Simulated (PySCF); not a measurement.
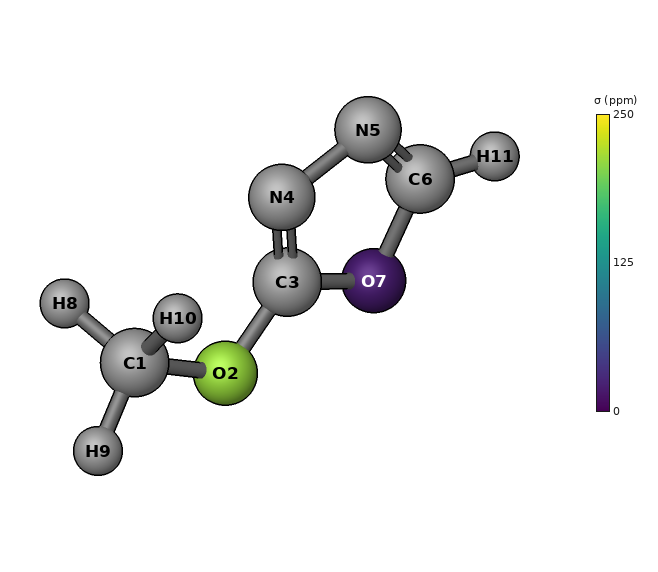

Atoms are coloured by their isotropic NMR shieldings (O only, the others grey). Geometry: a distorted geometry made from a computed GFN2-xTB structure, not a minimum. Level of theory: GIAO PBE0/pcSseg-1 NMR shielding, non-relativistic, gas phase (PySCF 2.14.0).

List the isotropic NMR shieldings of the O atoms.

```json
{"atom": "O2", "σ (ppm)": "211.3"}
{"atom": "O7", "σ (ppm)": "20.3"}
```

The PBE0/pcSseg-1 NMR shielding run behind this (11 atoms in its input) took 11 s (wall time) on one thread (processor not recorded).
